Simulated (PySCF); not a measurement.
# CH10GeO2Si2: NMR shifts, electronic excitations and K edges in gas and solvents

Aim: compute the NMR shifts, electronic excitations and K edges of CH10GeO2Si2 (`C[SiH2][O][GeH2][O][SiH3]`), and see what a dielectric continuum does where one was used.

Programs: PySCF 2.14.0, with density-fitted response routines of our own. Each step states its level of theory. These are calculated values for one molecule, in the gas phase or a continuum, unless marked as measured. Atoms are numbered from 0 throughout.

**1. The molecule as given**

16 atoms, charge 0, multiplicity 1; geometry from: GFN2-xTB. The atoms were then displaced at random by about 0.01 Å, so the start is not that level's minimum.

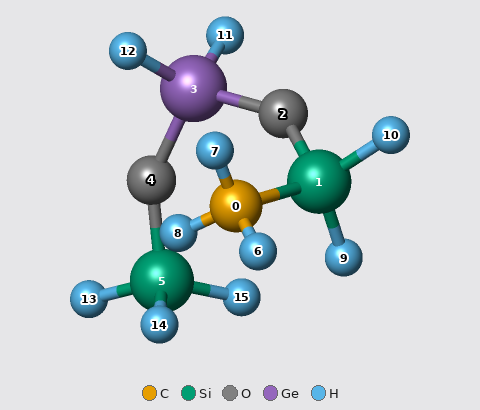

As it starts; carbon amber, silicon teal, oxygen grey, germanium purple, hydrogen blue, atoms numbered; sticks join atoms by distance.

**2. Relaxing the molecule at PBE0-D3(BJ)/def2-SVP**

The job: settings as JSON, then the geometry in Å.

```
{"job": {"xc": "PBE0", "basis": "def2-SVP", "d3": "d3bj", "grid": 1, "shake": 0.01, "kind": "geom"}, "charge": 0, "multiplicity": 1}
C     -2.207170     0.592210     0.124610
Si    -1.407620    -1.072470    -0.168000
O     -0.317390    -1.368670     0.994960
Ge     0.983970    -0.617330     1.920260
O      1.870800     0.398770     0.879500
Si     2.204000     0.869570    -0.637230
H     -2.967250     0.829650    -0.635250
H     -2.702730     0.659550     1.086050
H     -1.492870     1.424560     0.117200
H     -0.719550    -1.102110    -1.453370
H     -2.334630    -2.191530     0.026460
H      1.835270    -1.737150     2.402160
H      0.327320     0.293170     2.956950
H      3.353650     1.731310    -0.435410
H      1.051450     1.580590    -1.177840
H      2.503700    -0.292500    -1.455350
```

Launch:

```bash
> OMP_NUM_THREADS=1 python probes_run.py task.json out
```

The driver reads the jobs from task.json and runs them one after another.

The log of the run:

```text
step   0  E = -2849.36219674  max force = 0.030629
step   1  E = -2849.37323207  max force = 0.011314
step   2  E = -2849.37420390  max force = 0.004104
step   3  E = -2849.37437959  max force = 0.002310
step   4  E = -2849.37445798  max force = 0.002650
step   5  E = -2849.37453726  max force = 0.001881
step   6  E = -2849.37458699  max force = 0.001321
step   7  E = -2849.37465337  max force = 0.001992
step   8  E = -2849.37472028  max force = 0.002441
step   9  E = -2849.37482236  max force = 0.002327
step  10  E = -2849.37492744  max force = 0.002076
step  11  E = -2849.37497673  max force = 0.000901
step  12  E = -2849.37500686  max force = 0.000634
step  13  E = -2849.37502411  max force = 0.000881
step  14  E = -2849.37505566  max force = 0.001067
step  15  E = -2849.37508295  max force = 0.000953
step  16  E = -2849.37509303  max force = 0.000532
step  17  E = -2849.37509965  max force = 0.000459
step  18  E = -2849.37510661  max force = 0.000583
step  19  E = -2849.37511217  max force = 0.000630
step  20  E = -2849.37512649  max force = 0.000337
optimisation converged
```

Wall time 11 min (1 thread of Intel Xeon at 2.50GHz, shared host); peak memory 0.71 GiB.

Relaxation path:

| step | energy from step 0 (eV) | largest force component (eV/Å) |
| --- | --- | --- |
| 0 | 0.0000 | 1.5750 |
| 1 | -0.3003 | 0.5818 |
| 2 | -0.3267 | 0.2110 |
| 3 | -0.3315 | 0.1188 |
| 4 | -0.3336 | 0.1363 |
| 5 | -0.3358 | 0.0967 |
| 6 | -0.3372 | 0.0679 |
| 7 | -0.3390 | 0.1024 |
| 8 | -0.3408 | 0.1255 |
| 9 | -0.3436 | 0.1197 |
| 10 | -0.3464 | 0.1068 |
| 11 | -0.3478 | 0.0463 |
| 12 | -0.3486 | 0.0326 |
| 13 | -0.3491 | 0.0453 |
| 14 | -0.3499 | 0.0549 |
| 15 | -0.3507 | 0.0490 |
| 16 | -0.3509 | 0.0274 |
| 17 | -0.3511 | 0.0236 |
| 18 | -0.3513 | 0.0300 |
| 19 | -0.3514 | 0.0324 |
| 20 | -0.3518 | 0.0173 |

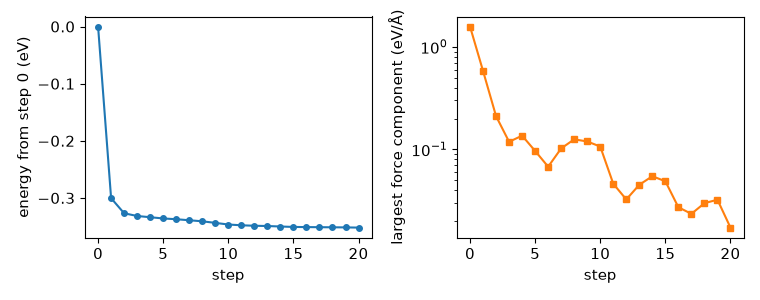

Energy and largest force along the relaxation.

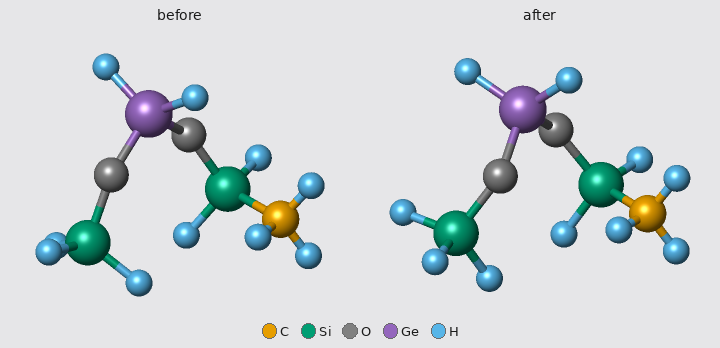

Before and after, at one scale.

Close pairs (by a distance rule), those that changed most:

| bond | before (Å) | after (Å) | change (Å) |
| --- | --- | --- | --- |
| Ge3–O4 | 1.704 | 1.773 | +0.069 |
| Si1–O2 | 1.621 | 1.669 | +0.048 |
| Ge3–H11 | 1.487 | 1.533 | +0.046 |
| Si5–H15 | 1.452 | 1.497 | +0.045 |
| Si5–H13 | 1.451 | 1.491 | +0.040 |
| O4–Si5 | 1.623 | 1.662 | +0.039 |
| Si1–H9 | 1.458 | 1.496 | +0.037 |
| Si5–H14 | 1.458 | 1.495 | +0.037 |

The end geometry stands in the next job.

| at the end point | value |
| --- | --- |
| point group (found at 0.08 Å tolerance) | C1 |
| rotational constants (GHz, main isotopes) | 1.714, 1.095, 0.794 |
| dipole moment (D) | 0.86 |

**3. Shielding tensors: PBE0/pcSseg-1 in chloroform**

The job: settings as JSON, then the geometry in Å.

```
{"job": {"kind": "nmr", "xc": "PBE0", "basis": "pcSseg-1", "solvent": "chloroform", "pop": true}, "charge": 0, "multiplicity": 1}
C     -2.125628     0.665199     0.167807
Si    -1.500550    -1.062854    -0.185274
O     -0.313037    -1.497980     0.904090
Ge     0.867378    -0.636240     1.889554
O      1.492854     0.713808     0.925349
Si     2.247546     0.851445    -0.548843
H     -2.881998     0.968712    -0.573045
H     -2.585910     0.720804     1.166747
H     -1.296542     1.389273     0.128447
H     -0.941467    -1.132915    -1.570802
H     -2.603975    -2.061748    -0.065703
H      1.997097    -1.627103     2.194500
H      0.187960     0.002227     3.105513
H      3.020355     2.126133    -0.565036
H      1.237336     0.874726    -1.650315
H      3.179052    -0.297826    -0.778182
```

Level: GIAO PBE0/pcSseg-1 NMR shielding, non-relativistic, IEF-PCM chloroform.

The log of the run:

```text
coarse grid: 60504 points
cycle   1  E = -2849.4449476273  dE = -3.636e-01  |g| = 1.389e+00  |ddm| = 3.659e+00
cycle   2  E = -2848.9779953112  dE =  4.670e-01  |g| = 2.079e+00  |ddm| = 2.170e+00
cycle   3  E = -2849.6852845572  dE = -7.073e-01  |g| = 2.651e-01  |ddm| = 1.611e+00
cycle   4  E = -2849.6968805934  dE = -1.160e-02  |g| = 7.726e-02  |ddm| = 2.105e-01
cycle   5  E = -2849.6975993130  dE = -7.187e-04  |g| = 8.500e-03  |ddm| = 4.897e-02
cycle   6  E = -2849.6976121443  dE = -1.283e-05  |g| = 3.077e-03  |ddm| = 9.978e-03
cycle   7  E = -2849.6976134574  dE = -1.313e-06  |g| = 1.687e-03  |ddm| = 3.114e-03
final grid: 124240 points
cycle   8  E = -2849.6976317303  dE =  1.025e-06  |g| = 2.989e-03  |ddm| = 3.119e-03
cycle   9  E = -2849.6976280603  dE =  3.670e-06  |g| = 5.456e-03  |ddm| = 5.225e-03
cycle  10  E = -2849.6976332989  dE = -5.239e-06  |g| = 1.272e-04  |ddm| = 3.385e-03
cycle  11  E = -2849.6976333018  dE = -2.921e-09  |g| = 1.720e-05  |ddm| = 9.800e-05
cycle  12  E = -2849.6976333019  dE = -6.548e-11  |g| = 3.699e-06  |ddm| = 1.665e-05
converged SCF energy = -2849.6976333019

GIAO shielding tensors (ppm)
atom      isotropic    diamagn.    paramagn.     s11        s22        s33       span
  0 C      185.340     257.905     -72.565    173.047    187.019    195.953     22.906
  1 Si     360.695     880.535    -519.840    308.417    349.989    423.680    115.262
  2 O      277.461     404.265    -126.804    225.550    260.525    346.308    120.758
  3 Ge    1340.828    2755.735   -1414.907   1306.314   1339.725   1376.446     70.132
  4 O      292.496     403.809    -111.313    213.820    295.952    367.714    153.894
  5 Si     384.464     879.596    -495.131    337.654    346.190    469.548    131.894
  6 H       31.131      29.899       1.232     26.854     27.352     39.187     12.333
  7 H       30.567      30.797      -0.230     26.585     28.472     36.643     10.057
  8 H       30.467      35.190      -4.723     25.415     29.951     36.035     10.619
  9 H       26.118      31.279      -5.161     22.914     24.704     30.736      7.821
 10 H       26.174      28.748      -2.574     22.439     24.440     31.645      9.205
 11 H       25.731      27.186      -1.455     19.365     20.475     37.352     17.987
 12 H       25.711      27.884      -2.174     19.737     20.489     36.906     17.168
 13 H       26.235      28.459      -2.224     22.879     24.076     31.750      8.871
 14 H       26.152      31.528      -5.377     22.231     25.925     30.298      8.067
 15 H       26.161      29.257      -3.095     23.031     24.237     31.217      8.186
```

Run time: 87 s. Hardware: 1 thread of Intel Xeon at 2.50GHz, shared host; peak memory 1 GiB.

The references, computed at this level on geometries of the same kind, shield at (ppm): 1H TMS 31.25, 13C TMS 185.2, 29Si TMS 351.9, 17O H2O 341.0, 73Ge GeMe4 1330. Their shielding less the atom's gives the shift. The references are single molecules in the same continuum, so shifts against H2O, NH3, PH3, H3PO4 or CFCl3 are not on the usual liquid scales and can be off by tens of ppm. Atoms listed in one row are averaged.

| atoms | environment | σ (ppm) | δ (ppm) |
| --- | --- | --- | --- |
| C0 | methyl carbon bonded to Si | 185.3 | -0.2 |
| H11, H12 | hydrogen on a germanium bonded to 2 O | 25.72 | 5.53 |
| H9, H10 | hydrogen on a silicon bonded to C, O | 26.15 | 5.10 |
| H13, H14, H15 | hydrogen on a silicon bonded to O | 26.18 | 5.06 |
| H6, H7, H8 | hydrogen on a methyl carbon bonded to Si | 30.72 | 0.53 |
| Si1 | silicon bonded to C, O, 2 H | 360.7 | -8.8 |
| Si5 | silicon bonded to O, 3 H | 384.5 | -32.6 |
| O2 | oxygen bonded to Ge, Si | 277.5 | 63.5 |
| O4 | oxygen bonded to Ge, Si | 292.5 | 48.5 |
| Ge3 | germanium bonded to 2 O, 2 H | 1341 | -11 |

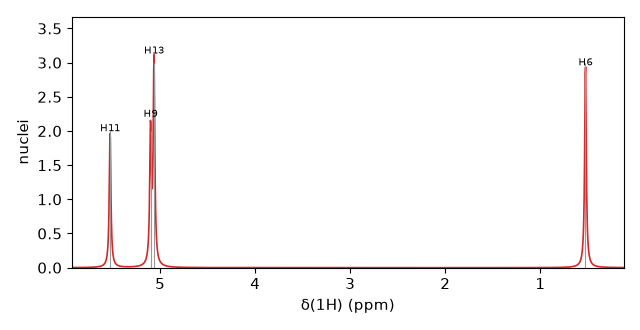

1H lines at the computed shifts, without couplings. Lines are broadened to a width of 0.02 ppm (Lorentzian).

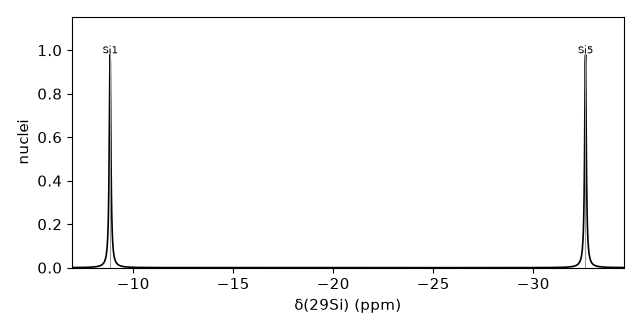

29Si lines at the computed shifts, without couplings. Lines are broadened to a width of 0.10 ppm (Lorentzian).

The run also stored atomic charges by several schemes (e):

| atoms | Mulliken | IAO | Hirshfeld | ESP fit |
| --- | --- | --- | --- | --- |
| C0 | -0.68 | -0.74 | -0.22 | -0.67 |
| Si1 | 0.85 | 1.00 | 0.39 | 0.86 |
| O2 | -0.86 | -0.86 | -0.34 | -0.61 |
| Ge3 | 0.98 | 1.05 | 0.51 | 0.69 |
| O4 | -0.86 | -0.86 | -0.33 | -0.54 |
| Si5 | 0.71 | 0.84 | 0.37 | 0.58 |

IAO charges:

C0 -0.74; Si1 1.00; O2 -0.86; Ge3 1.05; O4 -0.86; Si5 0.84; H6 0.16; H7 0.16; H8 0.16; H9 -0.16; H10 -0.15; H11 -0.10; H12 -0.10; H13 -0.13; H14 -0.14; H15 -0.15

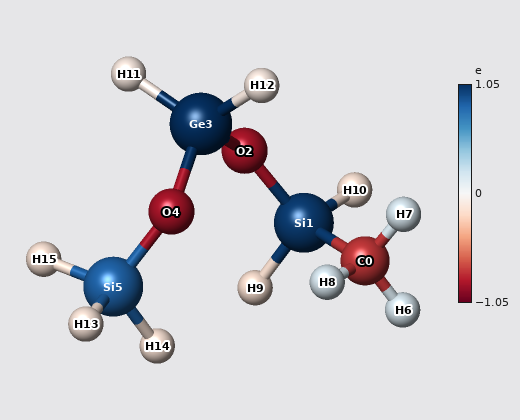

IAO charges, as colours on the atoms.

Mayer bond orders: C0–Si1 0.95, Si1–O2 0.90, O2–Ge3 0.78, Ge3–O4 0.74, O4–Si5 0.92.

**4. NMR shieldings: PBE0/pcSseg-1 in methanol**

Settings changed since step 3:

```diff
@@ -1,2 +1,2 @@
-{"job": {"kind": "nmr", "xc": "PBE0", "basis": "pcSseg-1", "solvent": "chloroform", "pop": true}, "charge": 0, "multiplicity": 1}
+{"job": {"kind": "nmr", "xc": "PBE0", "basis": "pcSseg-1", "solvent": "methanol", "pop": false}, "charge": 0, "multiplicity": 1}
 C     -2.125628     0.665199     0.167807
```

Level: GIAO PBE0/pcSseg-1 NMR shielding, non-relativistic, IEF-PCM methanol.

The log of the run:

```text
coarse grid: 60504 points
cycle   1  E = -2849.4473754173  dE = -3.659e-01  |g| = 1.387e+00  |ddm| = 3.659e+00
cycle   2  E = -2848.9929118910  dE =  4.545e-01  |g| = 2.064e+00  |ddm| = 2.144e+00
cycle   3  E = -2849.6869151580  dE = -6.940e-01  |g| = 2.607e-01  |ddm| = 1.582e+00
cycle   4  E = -2849.6980657447  dE = -1.115e-02  |g| = 7.612e-02  |ddm| = 2.046e-01
cycle   5  E = -2849.6987610294  dE = -6.953e-04  |g| = 8.204e-03  |ddm| = 4.792e-02
cycle   6  E = -2849.6987726620  dE = -1.163e-05  |g| = 3.052e-03  |ddm| = 9.547e-03
cycle   7  E = -2849.6987739333  dE = -1.271e-06  |g| = 1.670e-03  |ddm| = 3.075e-03
final grid: 124240 points
cycle   8  E = -2849.6987925108  dE =  9.744e-07  |g| = 2.936e-03  |ddm| = 3.061e-03
cycle   9  E = -2849.6987890651  dE =  3.446e-06  |g| = 5.318e-03  |ddm| = 5.073e-03
cycle  10  E = -2849.6987940173  dE = -4.952e-06  |g| = 1.171e-04  |ddm| = 3.278e-03
cycle  11  E = -2849.6987940198  dE = -2.455e-09  |g| = 1.734e-05  |ddm| = 9.196e-05
cycle  12  E = -2849.6987940198  dE = -4.547e-11  |g| = 3.898e-06  |ddm| = 1.636e-05
converged SCF energy = -2849.6987940198

GIAO shielding tensors (ppm)
atom      isotropic    diamagn.    paramagn.     s11        s22        s33       span
  0 C      185.528     257.952     -72.424    173.118    187.282    196.185     23.067
  1 Si     360.377     880.551    -520.175    307.345    350.407    423.378    116.033
  2 O      278.331     404.502    -126.171    227.087    260.929    346.975    119.888
  3 Ge    1339.604    2755.701   -1416.097   1303.807   1342.067   1372.940     69.133
  4 O      293.039     403.972    -110.934    214.843    296.128    368.145    153.302
  5 Si     384.269     879.586    -495.318    337.724    345.803    469.279    131.555
  6 H       31.085      29.837       1.248     26.796     27.276     39.183     12.386
  7 H       30.512      30.734      -0.222     26.516     28.395     36.625     10.109
  8 H       30.475      35.200      -4.725     25.414     29.961     36.051     10.638
  9 H       26.137      31.328      -5.191     22.932     24.726     30.753      7.821
 10 H       26.192      28.785      -2.594     22.450     24.465     31.661      9.211
 11 H       25.702      27.122      -1.420     19.333     20.445     37.328     17.995
 12 H       25.676      27.802      -2.126     19.703     20.448     36.878     17.175
 13 H       26.241      28.466      -2.225     22.879     24.083     31.760      8.881
 14 H       26.161      31.541      -5.381     22.245     25.932     30.305      8.060
 15 H       26.162      29.253      -3.090     23.036     24.238     31.213      8.177
```

Wall time 83 s (1 thread of Intel Xeon at 2.50GHz, shared host); peak memory 1 GiB.

Key values: δ C0 -0.1, Si1 -8.6, Si5 -32.5, O2 64.6, H11 5.55, H9 5.08 ppm (means over like atoms).

**5. Ultraviolet spectrum: PBE0/def2-SVPD**

Settings changed since step 4:

```diff
@@ -1,2 +1,2 @@
-{"job": {"kind": "nmr", "xc": "PBE0", "basis": "pcSseg-1", "solvent": "methanol", "pop": false}, "charge": 0, "multiplicity": 1}
+{"job": {"kind": "uv", "xc": "PBE0", "basis": "def2-SVPD", "dynamic": true, "nstates": 6, "ntriplets": 0}, "charge": 0, "multiplicity": 1}
 C     -2.125628     0.665199     0.167807
```

With the program's defaults for keys left out, this is: TDDFT PBE0/def2-SVPD, vertical, gas phase, core orbitals frozen in the response.

The log of the run:

```text
coarse grid: 60504 points
cycle   1  E = -2849.1631685157  dE = -3.294e-01  |g| = 1.094e+00  |ddm| = 5.811e+00
cycle   2  E = -2848.6805086930  dE =  4.827e-01  |g| = 1.901e+00  |ddm| = 4.741e+00
cycle   3  E = -2849.3744585425  dE = -6.939e-01  |g| = 1.627e-01  |ddm| = 3.016e+00
cycle   4  E = -2849.3794137974  dE = -4.955e-03  |g| = 6.032e-02  |ddm| = 4.034e-01
cycle   5  E = -2849.3800472836  dE = -6.335e-04  |g| = 7.129e-03  |ddm| = 8.987e-02
cycle   6  E = -2849.3800618061  dE = -1.452e-05  |g| = 2.321e-03  |ddm| = 2.095e-02
cycle   7  E = -2849.3800627540  dE = -9.479e-07  |g| = 1.087e-03  |ddm| = 4.621e-03
final grid: 124240 points
cycle   8  E = -2849.3800580378  dE =  4.226e-07  |g| = 1.970e-03  |ddm| = 7.725e-03
cycle   9  E = -2849.3800561187  dE =  1.919e-06  |g| = 3.719e-03  |ddm| = 8.611e-03
cycle  10  E = -2849.3800587850  dE = -2.666e-06  |g| = 1.004e-04  |ddm| = 5.550e-03
cycle  11  E = -2849.3800587869  dE = -1.847e-09  |g| = 1.171e-05  |ddm| = 1.603e-04
cycle  12  E = -2849.3800587869  dE = -2.910e-11  |g| = 4.250e-06  |ddm| = 3.445e-05
converged SCF energy = -2849.3800587869

Static polarisability (au): isotropic 99.188, principal 92.879 98.625 106.062

Singlet excitations
state   eV       nm        f      main configurations
  1   7.0037    177.0   0.00398   H->L 0.66, H-2->L 0.21
  2   7.1562    173.3   0.00637   H->L+1 0.87
  3   7.1909    172.4   0.00368   H-1->L 0.76, H-3->L 0.16
  4   7.3350    169.0   0.00087   H-2->L 0.64, H->L 0.24
  5   7.4107    167.3   0.00370   H-1->L+1 0.86
  6   7.6194    162.7   0.02996   H->L+2 0.92
```

Wall time 2.6 min (1 thread of Intel Xeon at 2.50GHz, shared host); peak memory 0.99 GiB.

The orbitals next to the gap, with their largest atomic shares:

| orbital | eV | atoms |
| --- | --- | --- |
| HOMO−3 | -9.09 | O4 20 %, Si5 18 %, H13 13 % |
| HOMO−2 | -8.80 | O4 35 %, Si5 18 %, H15 14 % |
| HOMO−1 | -8.52 | O2 26 %, C0 15 %, Si1 14 % |
| HOMO | -8.34 | O2 30 %, Si1 16 %, H9 14 % |
| LUMO | -0.14 | Si5 25 %, Ge3 18 %, O4 12 % |
| LUMO+1 | 0.17 | Ge3 22 %, Si1 16 %, O2 14 % |
| LUMO+2 | 0.30 | Ge3 28 %, H12 14 %, H11 12 % |

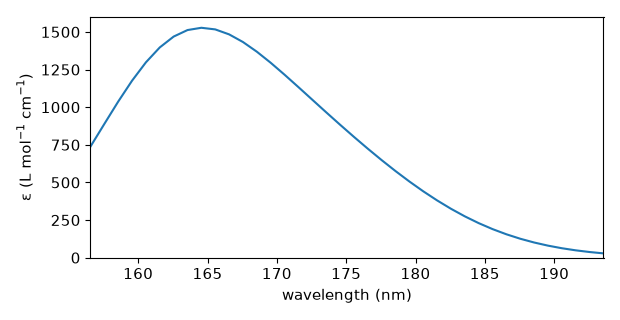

Absorption spectrum: each of the 6 states is a Gaussian band of 0.4 eV half-width at 1/e. Beyond the last state computed it falls off for lack of states.

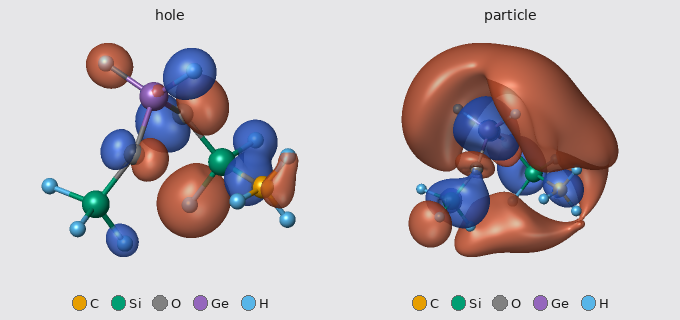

Leading natural transition orbitals of singlet state 6: the electron leaves the hole (left) for the particle orbital (right).

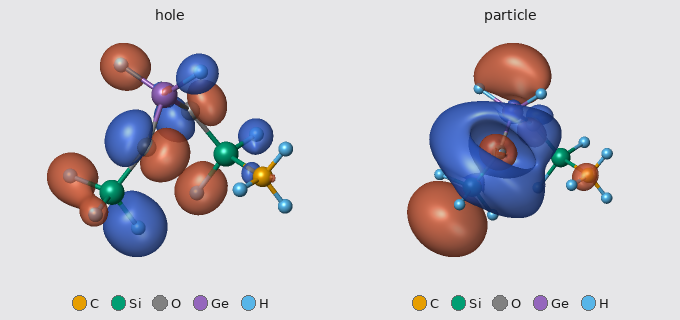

Leading natural transition orbitals of singlet state 1: the electron leaves the hole (left) for the particle orbital (right).

Further results of this job:

| property | computed |
| --- | --- |
| dipole moment (D) | 0.90 |
| polarisability (Å³) | 14.70 |
| HOMO–LUMO gap (eV) | 8.20 |
| −ε(HOMO) (eV) | 8.34 |
| C6 with itself (au) | 3684 |

Orbitals, density, ELF and potential are computed afterwards from the orbital file.

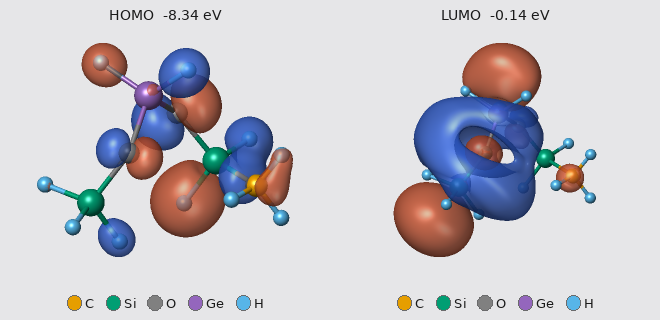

PBE0/def2-SVPD orbitals near the gap, drawn at the value that encloses 70 % of each; the two colours are the two signs.

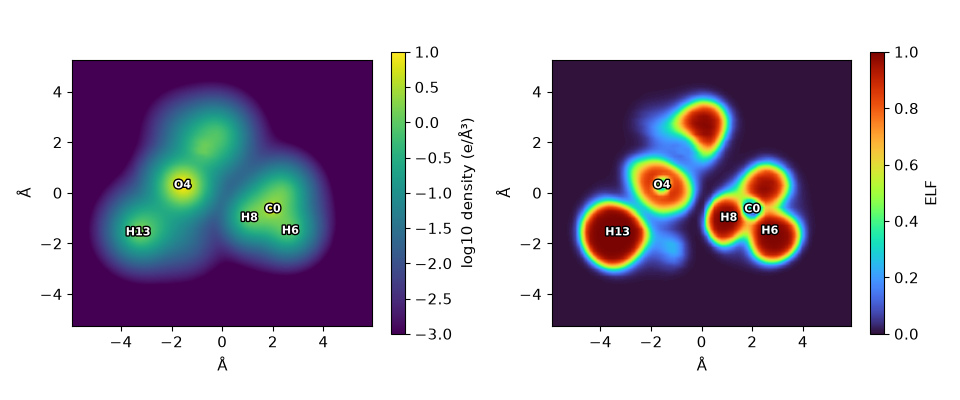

Density (left) and ELF (right) in a plane through or near 5 of the atoms.

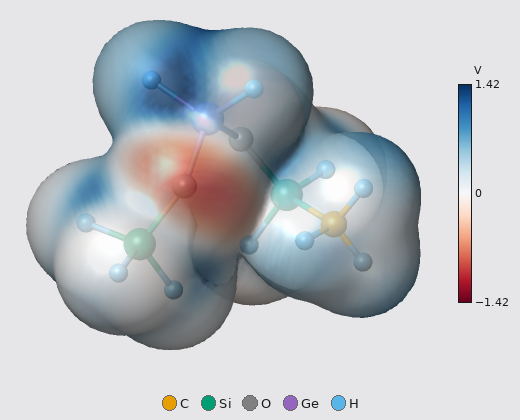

The potential that a unit positive charge feels on the 0.002 e/bohr³ surface, from -0.95 V near O2 to 1.42 V near H11.

(Part 1 of 2 ends here.)
